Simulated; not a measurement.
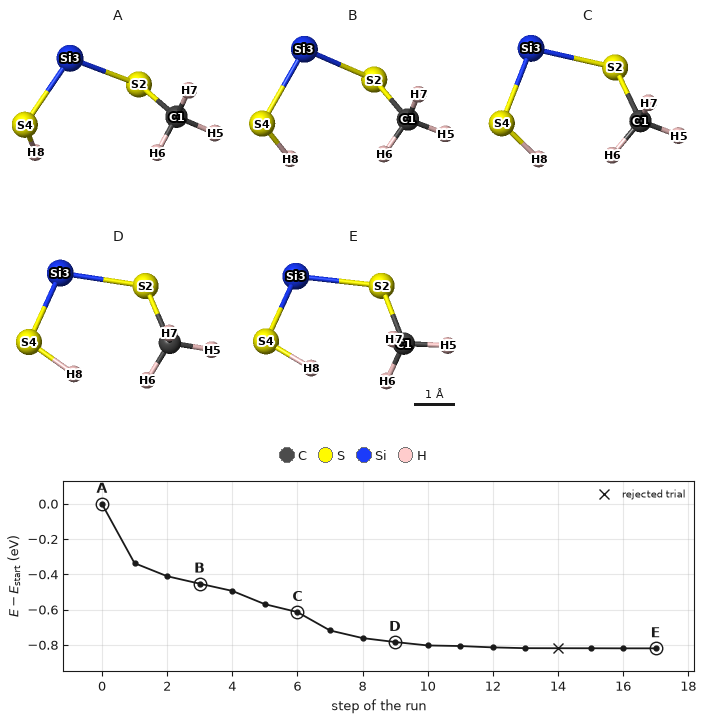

Frames of a relaxation of CH4S2Si (coarse preliminary run), marked on the history of the run. The picture is a ball-and-stick view, seen face on.

All numbers below come from an electronic-structure code, RKS PBE-D4/def2-SVP.

The input:
```yaml
crystal:
  periodic: [false, false, false]
  atoms:
    - {symbol: C, position_ang: [0.210600, 1.227900, -0.302600]}
    - {symbol: S, position_ang: [-0.350000, 0.494000, 1.234900]}
    - {symbol: Si, position_ang: [0.727800, -1.342600, 1.267600]}
    - {symbol: S, position_ang: [-0.001200, -2.590700, -0.244200]}
    - {symbol: H, position_ang: [-0.332300, 2.235400, -0.426700]}
    - {symbol: H, position_ang: [-0.123500, 0.672000, -1.172300]}
    - {symbol: H, position_ang: [1.270100, 1.439000, -0.325500]}
    - {symbol: H, position_ang: [-1.309200, -2.192000, -0.086900]}
basis:
  gaussian: {orbitals: def2-SVP}
hamiltonian: {xc: pbe, dispersion: d4}
relax: {f_tol: 0.03, max_steps: 250}
```

Command:
```bash
dft run in.yaml --threads 4 --pin off --events-out ev --progress --plain --max-ram 8704MiB
```

What happens along the run?

The energy falls by 0.819 eV in 16 accepted moves (17 points after the start). Largest force component: 1.7 eV/Å at the start, 0.0099 eV/Å at the end. The line search rejected the trial step at point 14 of the run, counted from 0. H8 moves most after the best rigid fit: 1.73 Å. By element the largest moves are H 1.73 Å, Si 0.85 Å, S 0.56 Å, C 0.27 Å. Some distances before and after: Si3–S4 2.092 → 2.180 Å, C1–H5 1.151 → 1.107 Å, S2–Si3 2.130 → 2.167 Å, C1–S2 1.794 → 1.830 Å. Among the angles between lasting bonds that change: C1–S2–Si3 102.0° → 112.3°, Si3–S4–H8 94.3° → 103.5°, H5–C1–H6 102.5° → 108.8°. Among other motions, groups turn about S2–Si3 by about 70°, Si3–S4 by about 35°. The run took 19 s on 4 threads of Intel Xeon Platinum 8375C @ 2.90GHz (shared host). From step 0 to 3: H8 moves most (0.57 Å), energy −0.452 eV. From step 3 to 6: H8 moves most (0.51 Å), energy −0.161 eV. From step 6 to 9: H8 moves most (0.58 Å), energy −0.170 eV. From step 9 to 17: H7 moves most (0.31 Å), energy −0.036 eV.

| step | E − E(0), eV | largest force component, eV/Å | note |
| --- | --- | --- | --- |
| 0 | 0.0000 | 1.7393 |  |
| 1 | -0.3360 | 0.6428 |  |
| 2 | -0.4100 | 0.5975 |  |
| 3 | -0.4524 | 0.4859 |  |
| 4 | -0.4932 | 0.2826 |  |
| 5 | -0.5685 | 0.4192 |  |
| 6 | -0.6134 | 0.6319 |  |
| 7 | -0.7176 | 0.3529 |  |
| 8 | -0.7607 | 0.2069 |  |
| 9 | -0.7832 | 0.5095 |  |
| 10 | -0.8025 | 0.1736 |  |
| 11 | -0.8059 | 0.2094 |  |
| 12 | -0.8136 | 0.1077 |  |
| 13 | -0.8180 | 0.0412 |  |
| 14 | -0.8160 | 0.1668 | rejected |
| 15 | -0.8185 | 0.0243 |  |
| 16 | -0.8189 | 0.0406 |  |
| 17 | -0.8190 | 0.0099 |  |
